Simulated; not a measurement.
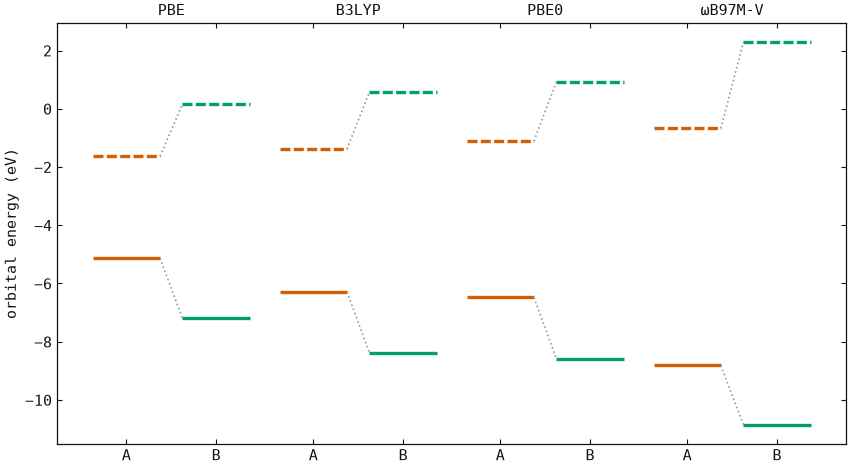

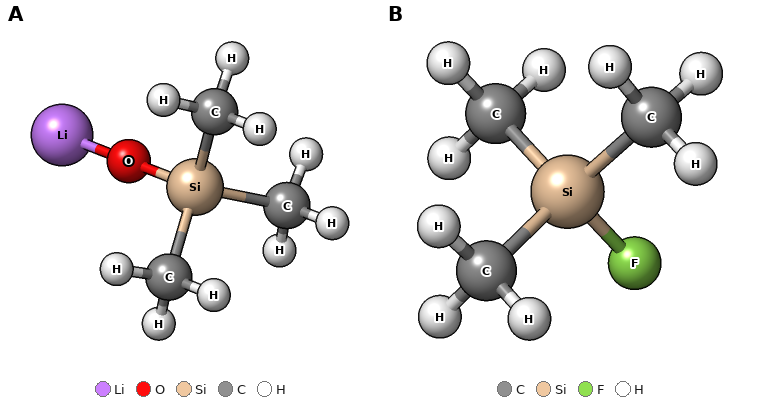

One change: A, C₃H₉LiOSi (SMILES [Li][O][Si](C)(C)C), becomes B, C₃H₉FSi (SMILES C[Si](C)(C)F). LiO (bound through O) on Si is replaced by F. HOMO (solid) and LUMO (dashed) computed in def2-TZVPP at PBE0-D4/def2-TZVP geometries, both minima by their frequencies, gas phase. Empty levels above zero depend strongly on the basis.

**What does the change do to HOMO and LUMO?**

PBE: the HOMO falls by 2.07 eV, the LUMO rises by 1.79 eV, and the separation goes from 3.50 to 7.36 eV. B3LYP: the HOMO falls by 2.08 eV, the LUMO rises by 1.96 eV, and the separation goes from 4.91 to 8.95 eV. PBE0: the HOMO falls by 2.11 eV, the LUMO rises by 2.03 eV, and the separation goes from 5.37 to 9.50 eV. ωB97M-V: the HOMO falls by 2.03 eV, the LUMO rises by 2.95 eV, and the separation goes from 8.14 to 13.12 eV.

**Do the functionals agree on the effect?**

They agree on the direction for both levels; the HOMO shift lies between −2.11 and −2.03 eV and the LUMO shift between 1.79 and 2.95 eV, while the separations themselves differ by up to 5.8 eV between functionals.
